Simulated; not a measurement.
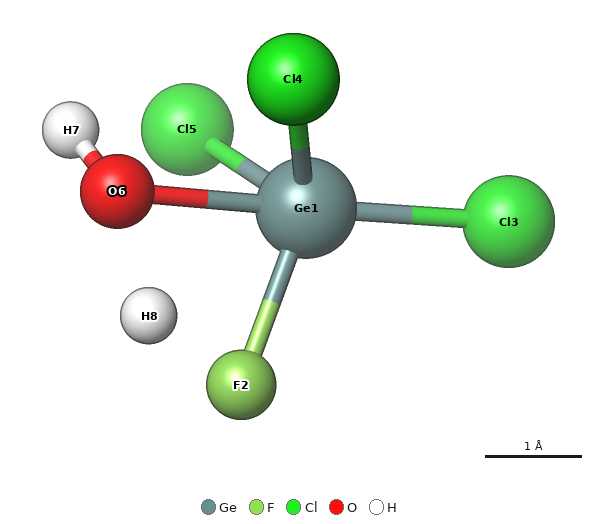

*The input geometry (ball-and-stick view, seen at a tilt; atoms are numbered from 1 in the order of the input). Sticks mark near contacts.*

Bond lengths as drawn: Cl–Ge 2.22 Å, F–Ge 2.03 Å, Ge–O 2.07 Å and H–O 1.01 Å.

# Geometry relaxation of GeH2Cl3OF (part 1 of 2)

The run: geometry relaxation of GeH2Cl3OF. Method and program: RKS PBE-D4/def2-SVP.

The input holds or restrains some coordinates. It belongs to a series of runs on one base structure; here: pulled along the bonds that form and break, towards end B. Figures and captions count atoms from 1; the log counts them from 0 in places.

## Log
```
The last accepted step is kept in [file] (removed where the run ends without a failure and the disk answers)
Engine: dft, aarch64-unknown-linux-gnu
Functional definition: PBE
  parameter kappa = 0.804
  parameter beta = 0.06672455060314922
  exchange = pbe_x(kappa = kappa, mu = beta*pi^2/3)
  correlation = pbe_c(beta = beta)
1343 factors; their error is unknown
mean field evaluation 1: about -98825.3736 eV, gradient 6.5e1 eV
mean field evaluation 2: about -98718.3954 eV, gradient 2.0e2 eV
mean field evaluation 4: about -98832.0618 eV, gradient 2.2e1 eV
mean field evaluation 8: about -98832.8712 eV, gradient 1.3e-1 eV
mean field evaluation 16: about -98832.7931 eV, gradient 1.7e-3 eV
mean field -98832.79305303 eV, -3632.0381534257 hartree, gradient 4.4e-5 eV, S^2 0.000000; 1 other end points of the search recorded, 0 dependent functions left out
the calculation of the forces begins
reference -98832.79308357 eV, -3632.0381545480 hartree; 51, 51 occupied and 73, 73 virtual orbitals, 1343 factors
relax step   1: F+E_penalty+E_count = -98833.07402148 eV  Δ(F+E_penalty+E_count) = +0.000e0 eV  max|allowed force component| = 3.228e0 eV/Å  E_restraint = 24.94176336 eV  max|allowed force component, restraints' pulls added| = 2.332e1 eV/Å  Δτ_max = 0.0000 Å  (44 SCF iters, accepted)
  distance Ge 0 - O 5 = 2.0700 Å
  distance H 7 - F 1 = 1.2235 Å
  distance Ge 0 - F 1 = 2.0300 Å
  distance H 7 - O 5 = 1.3393 Å
these checks for a lower state are left out or cut short: starts, cluster_reference, orbital_swaps, neighbouring_geometries, increment
1343 factors; their error is unknown
mean field evaluation 32: about -98832.7204 eV, gradient 1.5e-5 eV
mean field -98832.72039197 eV, -3632.0354831810 hartree, gradient 1.5e-5 eV, S^2 0.000000; 0 other end points of the search recorded, 0 dependent functions left out
[... from here on the field's lines of each further geometry are left out, up to the last ...]
relax step   2: F+E_penalty+E_count = -98832.99858182 eV  Δ(F+E_penalty+E_count) = +7.544e-2 eV  max|allowed force component| = 3.283e0 eV/Å  E_restraint = 10.73709098 eV  max|allowed force component, restraints' pulls added| = 1.594e1 eV/Å  Δτ_max = 0.1904 Å  (37 SCF iters, accepted)
relax step   3: F+E_penalty+E_count = -98833.08718710 eV  Δ(F+E_penalty+E_count) = -8.861e-2 eV  max|allowed force component| = 2.982e0 eV/Å  E_restraint = 2.81168839 eV  max|allowed force component, restraints' pulls added| = 7.964e0 eV/Å  Δτ_max = 0.1948 Å  (34 SCF iters, accepted)
relax step   4: F+E_penalty+E_count = -98834.05040553 eV  Δ(F+E_penalty+E_count) = -9.632e-1 eV  max|allowed force component| = 1.510e0 eV/Å  E_restraint = 0.12996129 eV  max|allowed force component, restraints' pulls added| = 1.553e0 eV/Å  Δτ_max = 0.1940 Å  (32 SCF iters, accepted)
relax step   5: F+E_penalty+E_count = -98834.73284329 eV  Δ(F+E_penalty+E_count) = -6.824e-1 eV  max|allowed force component| = 1.177e0 eV/Å  E_restraint = 0.03030960 eV  max|allowed force component, restraints' pulls added| = 1.194e0 eV/Å  Δτ_max = 0.1948 Å  (31 SCF iters, accepted)
relax step   6: F+E_penalty+E_count = -98835.04192560 eV  Δ(F+E_penalty+E_count) = -3.091e-1 eV  max|allowed force component| = 9.696e-1 eV/Å  E_restraint = 0.03757089 eV  max|allowed force component, restraints' pulls added| = 2.371e0 eV/Å  Δτ_max = 0.1940 Å  (31 SCF iters, accepted)
relax step   7: F+E_penalty+E_count = -98835.25993932 eV  Δ(F+E_penalty+E_count) = -2.180e-1 eV  max|allowed force component| = 6.053e-1 eV/Å  E_restraint = 0.01772329 eV  max|allowed force component, restraints' pulls added| = 1.308e0 eV/Å  Δτ_max = 0.1934 Å  (29 SCF iters, accepted)
relax step   8: F+E_penalty+E_count = -98835.42454865 eV  Δ(F+E_penalty+E_count) = -1.646e-1 eV  max|allowed force component| = 5.758e-1 eV/Å  E_restraint = 0.01145913 eV  max|allowed force component, restraints' pulls added| = 7.380e-1 eV/Å  Δτ_max = 0.1999 Å  (29 SCF iters, accepted)
relax step   9: F+E_penalty+E_count = -98835.50362773 eV  Δ(F+E_penalty+E_count) = -7.908e-2 eV  max|allowed force component| = 6.009e-1 eV/Å  E_restraint = 0.00903921 eV  max|allowed force component, restraints' pulls added| = 1.515e-1 eV/Å  Δτ_max = 0.1950 Å  (29 SCF iters, accepted)
relax step  10: F+E_penalty+E_count = -98835.53543532 eV  Δ(F+E_penalty+E_count) = -3.181e-2 eV  max|allowed force component| = 6.255e-1 eV/Å  E_restraint = 0.00854141 eV  max|allowed force component, restraints' pulls added| = 1.251e-1 eV/Å  Δτ_max = 0.1470 Å  (29 SCF iters, accepted)
relax step  11: F+E_penalty+E_count = -98835.54626530 eV  Δ(F+E_penalty+E_count) = -1.083e-2 eV  max|allowed force component| = 1.313e0 eV/Å  E_restraint = 0.04385800 eV  max|allowed force component, restraints' pulls added| = 2.803e0 eV/Å  Δτ_max = 0.1927 Å  (32 SCF iters, rejected (line search))
relax step  12: F+E_penalty+E_count = -98835.55573211 eV  Δ(F+E_penalty+E_count) = -2.030e-2 eV  max|allowed force component| = 5.933e-1 eV/Å  E_restraint = 0.01100077 eV  max|allowed force component, restraints' pulls added| = 5.065e-1 eV/Å  Δτ_max = 0.0939 Å  (28 SCF iters, accepted)
relax step  13: F+E_penalty+E_count = -98835.58854111 eV  Δ(F+E_penalty+E_count) = -3.281e-2 eV  max|allowed force component| = 5.690e-1 eV/Å  E_restraint = 0.01395417 eV  max|allowed force component, restraints' pulls added| = 9.116e-1 eV/Å  Δτ_max = 0.1000 Å  (25 SCF iters, accepted)
relax step  14: F+E_penalty+E_count = -98835.62957772 eV  Δ(F+E_penalty+E_count) = -4.104e-2 eV  max|allowed force component| = 5.493e-1 eV/Å  E_restraint = 0.02068049 eV  max|allowed force component, restraints' pulls added| = 1.493e0 eV/Å  Δτ_max = 0.1464 Å  (29 SCF iters, accepted)
relax step  15: F+E_penalty+E_count = -98835.71967565 eV  Δ(F+E_penalty+E_count) = -9.010e-2 eV  max|allowed force component| = 3.480e-1 eV/Å  E_restraint = 0.01364606 eV  max|allowed force component, restraints' pulls added| = 1.067e0 eV/Å  Δτ_max = 0.2000 Å  (28 SCF iters, accepted)
relax step  16: F+E_penalty+E_count = -98835.76833210 eV  Δ(F+E_penalty+E_count) = -4.866e-2 eV  max|allowed force component| = 3.442e-1 eV/Å  E_restraint = 0.01149582 eV  max|allowed force component, restraints' pulls added| = 8.636e-1 eV/Å  Δτ_max = 0.1950 Å  (29 SCF iters, accepted)
the calculation of the forces begins
reference -98835.51679286 eV, -3632.1382490182 hartree; 51, 51 occupied and 73, 73 virtual orbitals, 1343 factors
relax step  17: F+E_penalty+E_count = -98835.80030685 eV  Δ(F+E_penalty+E_count) = -3.197e-2 eV  max|allowed force component| = 3.878e-1 eV/Å  E_restraint = 0.00410520 eV  max|allowed force component, restraints' pulls added| = 1.186e-1 eV/Å  Δτ_max = 0.2000 Å  (29 SCF iters, accepted)
```

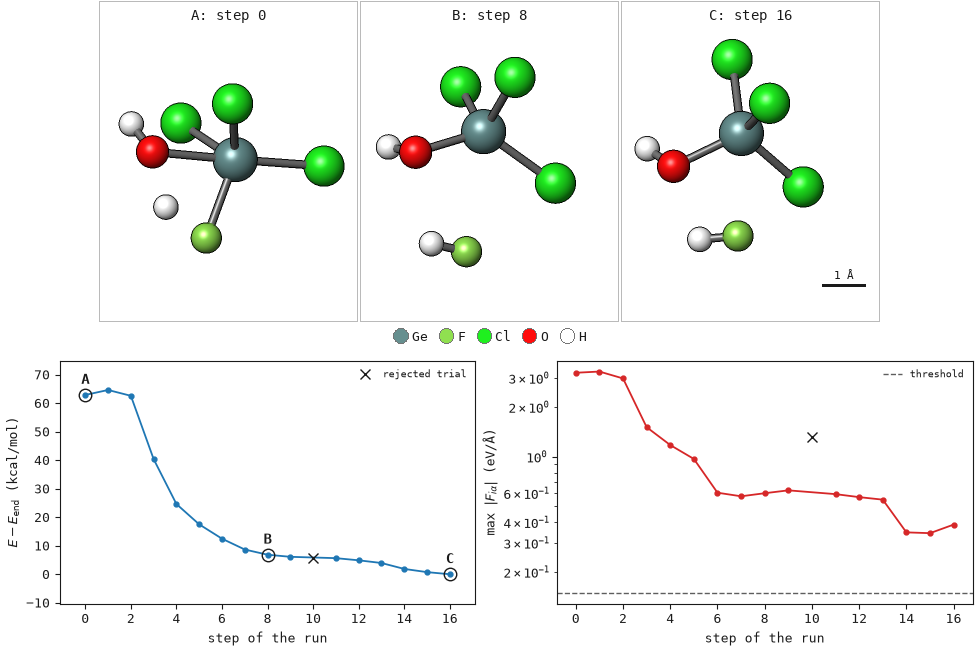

*Frames of the restrained relaxation (ball-and-stick view, seen at a tilt) above the curves, on which the letters mark them (the first geometry is step 0 here and step 1 in the log).*

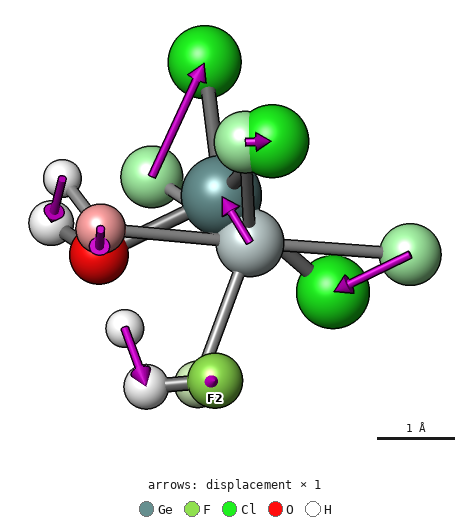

*Start (faint) and end (solid) with the displacements as pink arrows, at true length (ball-and-stick view, seen at a tilt). The two geometries are laid on each other by the best rigid fit.*

Cl5 moves most after the best rigid fit: 1.66 Å. Largest moves by element: Cl 1.66 Å, F 1.01 Å, H 0.96 Å, O 0.74 Å, Ge 0.73 Å. Distances before and after: Ge1–F2 2.030 → 2.883 Å, F2–H8 1.223 → 0.931 Å, Ge1–O6 2.070 → 1.779 Å, Ge1–Cl3 2.220 → 2.143 Å. New bonds form: F2–H8 (1.22 → 0.93 Å). Bonds break: Ge1–F2 (2.03 → 2.88 Å). Among the angles that change: Cl3–Ge1–O6 178.9° → 112.5°, Cl4–Ge1–O6 70.0° → 111.4°, Cl5–Ge1–O6 70.0° → 107.3°. The energy falls by 62.9 kcal/mol in 16 geometry steps. The largest force component goes from 3.2 to 0.39 eV/Å. The line search rejected the trial step at point 10 (counted from 0) and went back. (Atoms are counted from 1 in the order of the input.)

```
  distance Ge 0 - O 5 = 1.7787 Å
  distance H 7 - F 1 = 0.9309 Å
  distance Ge 0 - F 1 = 2.8829 Å
  distance H 7 - O 5 = 2.2015 Å
1343 factors; their error is unknown
mean field -98835.51676244 eV, -3632.1382479003 hartree, gradient 1.9e-5 eV, S^2 0.000000; 1 other end points of the search recorded, 0 dependent functions left out
the calculation of the forces begins
reference -98835.51679286 eV, -3632.1382490182 hartree; 51, 51 occupied and 73, 73 virtual orbitals, 1343 factors
Total energy: -98835.80033727 eV, -3632.1486690832 hartree
Atom 0 at    -0.528783    -0.157999    -0.451157 Å, force     0.166169     0.091665    -0.231278 eV/Å
Atom 1 at    -0.082942     1.011424     2.145915 Å, force     0.319919     0.254327    -0.068967 eV/Å
Atom 2 at     1.457785    -0.790173     0.047212 Å, force     0.033793    -0.014108     0.014290 eV/Å
Atom 3 at    -0.619069     1.935776    -0.901993 Å, force    -0.004220    -0.021884     0.033702 eV/Å
Atom 4 at    -1.067636    -1.221295    -2.268422 Å, force    -0.060523    -0.003732     0.118623 eV/Å
Atom 5 at    -1.718110    -0.604294     0.793845 Å, force    -0.026287     0.072498     0.274804 eV/Å
Atom 6 at    -2.289018    -1.327122     0.472112 Å, force    -0.041062    -0.062695    -0.080208 eV/Å
Atom 7 at    -0.813728     0.523983     2.453887 Å, force    -0.387789    -0.316071    -0.060965 eV/Å
Dipole moment:    -0.431019    -0.321490     0.211964 e Å
```

## Trajectory as extended XYZ (Å, eV, eV/Å), 17 frames, from step=1 to step=17
```
8
Properties=species:S:1:pos:R:3:forces:R:3 step=1 energy=-98833.07402
Ge    0.0000    0.0000    0.0000   -2.3406   0.4357  -0.6556
F     0.0000    0.0000    2.0300   -0.3576   0.1355  -1.2887
Cl    2.0935    0.0000   -0.7393   -0.9233  -0.0630   0.7201
Cl   -1.0456    1.8115   -0.7393    1.8845   1.0276  -0.9410
Cl   -1.0456   -1.8115   -0.7393    1.9863  -1.9034  -1.6069
O    -1.9644    0.0000    0.6527    0.1832   0.6910   3.2283
H    -2.5095   -0.6297    0.0813    0.8836   0.4183   1.6621
H    -1.1899    0.0000    1.7453   -1.3160  -0.7417  -1.1183
8
Properties=species:S:1:pos:R:3:forces:R:3 step=2 energy=-98832.99858
Ge   -0.0991    0.0038   -0.1466   -1.7223   0.1078   0.1109
F    -0.0263    0.0021    2.1885   -1.8393   0.0549  -1.5260
Cl    2.0706   -0.0011   -0.7289   -1.2234  -0.0399   0.6551
Cl   -1.0245    1.8452   -0.7665    1.5910   1.7888  -1.3098
Cl   -1.0226   -1.8543   -0.7746    1.6722  -2.2507  -1.7639
O    -1.9695    0.0256    0.5406    0.3486   0.8222   3.2829
H    -2.5152   -0.6436    0.0821    0.2319  -0.2809   0.6083
H    -1.0749   -0.0075    1.8968    0.9414  -0.2022  -0.0575
8
Properties=species:S:1:pos:R:3:forces:R:3 step=3 energy=-98833.08719
Ge   -0.1959    0.0050   -0.2717   -0.8369  -0.0395   0.3527
F    -0.0544    0.0011    2.3201    0.8360   0.0207  -0.3634
Cl    2.0445   -0.0014   -0.7184   -1.5526  -0.0344   0.5864
Cl   -1.0019    1.8835   -0.7929    1.3973   2.4644  -1.5416
Cl   -0.9992   -1.8965   -0.8049    1.3650  -2.5664  -1.7958
O    -1.9771    0.0517    0.4288    0.2534   1.0539   2.9819
H    -2.5200   -0.6593    0.0782   -0.1817  -0.8861   0.1673
H    -0.9575   -0.0138    2.0521   -1.2805  -0.0126  -0.3874
8
Properties=species:S:1:pos:R:3:forces:R:3 step=4 energy=-98834.05041
Ge   -0.3356    0.0095   -0.3753    0.0506   0.1661  -0.0890
F    -0.0101   -0.0039    2.4397    1.0624  -0.0065  -0.2193
Cl    1.9285   -0.0043   -0.6823   -1.5103  -0.0467   0.4887
Cl   -0.9039    2.0211   -0.8884    1.0896   1.0328  -0.9402
Cl   -0.9106   -2.0239   -0.9078    0.7574  -0.8437  -0.8894
O    -1.9942    0.0990    0.3756   -0.8831  -0.9130   1.4036
H    -2.5261   -0.7082    0.1027    0.8128   0.5684   0.6088
H    -0.9095   -0.0190    2.2271   -1.3795   0.0426  -0.3632
8
Properties=species:S:1:pos:R:3:forces:R:3 step=5 energy=-98834.73284
Ge   -0.4369    0.0318   -0.4235    0.3919   0.0622  -0.2474
F     0.0159   -0.0106    2.4123   -0.2897  -0.0117  -0.3653
Cl    1.7724   -0.0144   -0.6094   -0.7007  -0.0156   0.4246
Cl   -0.7694    2.1016   -1.0039    0.3533   0.0047  -0.4333
Cl   -0.8140   -2.0636   -1.0251    0.1889   0.0776  -0.4704
O    -2.0187    0.0782    0.4276    0.1863   0.5862   1.1770
H    -2.4844   -0.7359    0.1931   -0.1838  -0.7580   0.0584
H    -0.9264   -0.0167    2.3203    0.0539   0.0546  -0.1435
```

Timing: the PBE-D4/def2-SVP relaxation behind this (8 atoms in its input) took 28 s of wall time on 4 threads of Arm Neoverse V2, with a peak memory of 0.2 GiB. The command was `dft run input.yaml --threads 4 --pin off --max-ram 5120MiB --backend cpu --events-out ev --progress --plain --runs-dir out`. The host was shared, so the time is rough. The program was a development build.
